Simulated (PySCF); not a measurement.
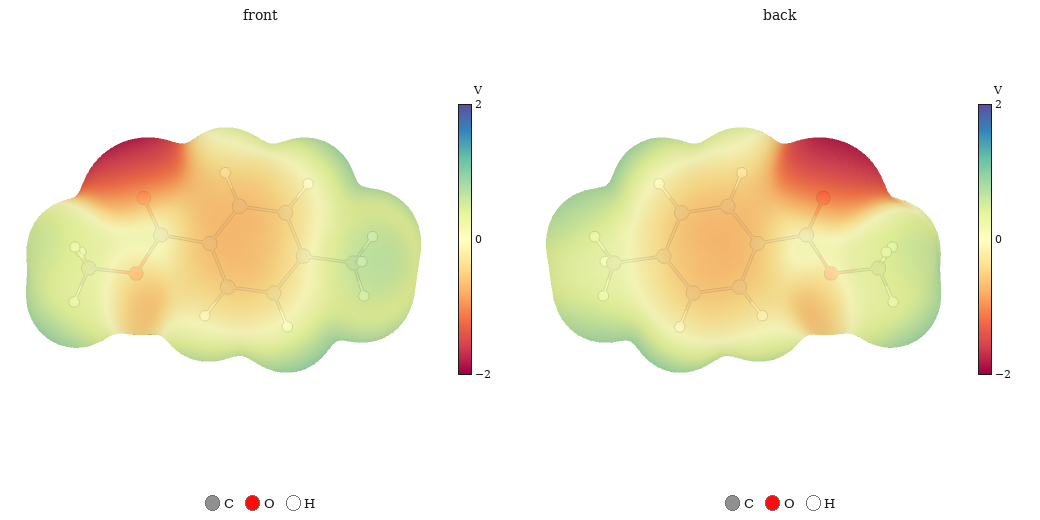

*C$_{9}$H$_{10}$O$_{2}$. The electrostatic potential painted on the density surface at 0.001 e/bohr³, seen from the front and from behind; red is negative and blue positive.*

Geometry: GFN2-xTB.

Theory: PBE0/pcSseg-1, SCF density, in a chloroform solvent model, non-relativistic in PySCF 2.14.0.

```xyz
21

C     4.1030   -0.3032   -0.2629
O     2.6937   -0.4382   -0.3436
C     1.9790    0.4512    0.3681
O     2.4913    1.3157    1.0378
C     0.5204    0.2462    0.2347
C    -0.3366    1.0977    0.9289
C    -1.7036    0.9363    0.8340
C    -2.2469   -0.0744    0.0470
C    -3.7303   -0.2354   -0.0718
C    -1.3849   -0.9197   -0.6449
C    -0.0158   -0.7668   -0.5562
H     4.4122    0.6805   -0.6229
H     4.4376   -0.4176    0.7704
H     4.5199   -1.0881   -0.8889
H     0.0928    1.8780    1.5387
H    -2.3617    1.5994    1.3769
H    -4.2316    0.0995    0.8331
H    -3.9951   -1.2727   -0.2626
H    -4.1013    0.3647   -0.9035
H    -1.7961   -1.7082   -1.2590
H     0.6452   -1.4280   -1.0941
```

Where is the surface potential most negative and most positive?

Answer. The most negative region (about −1.8 V) lies over O4, the most positive (about +0.9 V) over H14 and H20. O4 is a likely acceptor of a hydrogen bond.

How polar is the molecule by this calculation?

Answer. Its dipole moment is 2.88 D.

The PBE0/pcSseg-1 NMR shielding run behind this (21 atoms in its input) needed 1.9 min of wall time on one thread of Intel Xeon Platinum 8259CL, with a peak memory of 1.3 GiB. The host was shared with other jobs, which can slow a run.
